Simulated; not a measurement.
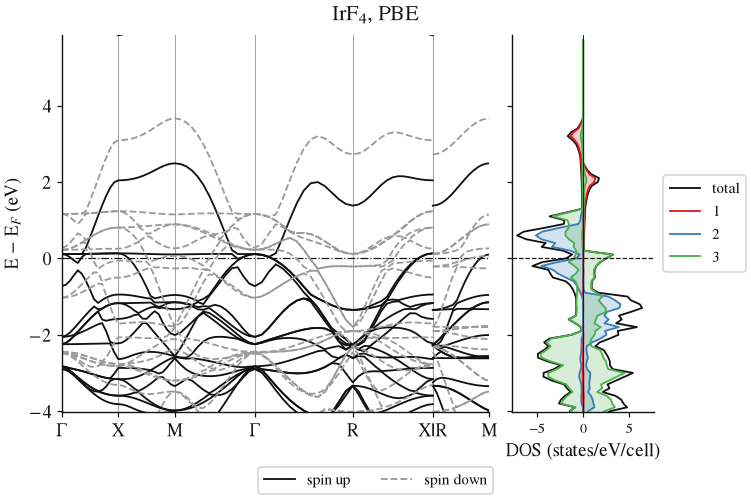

Band structure and density of states. Energies are counted from the Fermi level. The partial curves are projected on Löwdin-orthogonalised atomic shells. Spin-down states are drawn negative.

System: IrF$_{4}$, space group Pm-3m, 5 atoms in the cell.

Level of theory: DFT PBE, scalar-relativistic, plane waves, PAW, spin-polarised, 10×10×10 k mesh, 420 eV cutoff.

Assign each number in the legend. The candidates: F 2p, Ir 5d, Ir 6s.

Answer. 1 is Ir 6s; 2 is Ir 5d; 3 is F 2p.

Is there a gap at the Fermi level?

Answer. A metal: 2 spin-up and 3 spin-down bands cross the Fermi level along this path.

The structure is an invented one, so it need not be a known or stable phase. Spin-orbit coupling is left out, which matters for Ir.

Time and hardware: the run behind this (5 atoms in its input, 2 SCF iterations) took 1.7 min on one thread of Arm Neoverse N1. The host was shared with other jobs. The program was a development build.
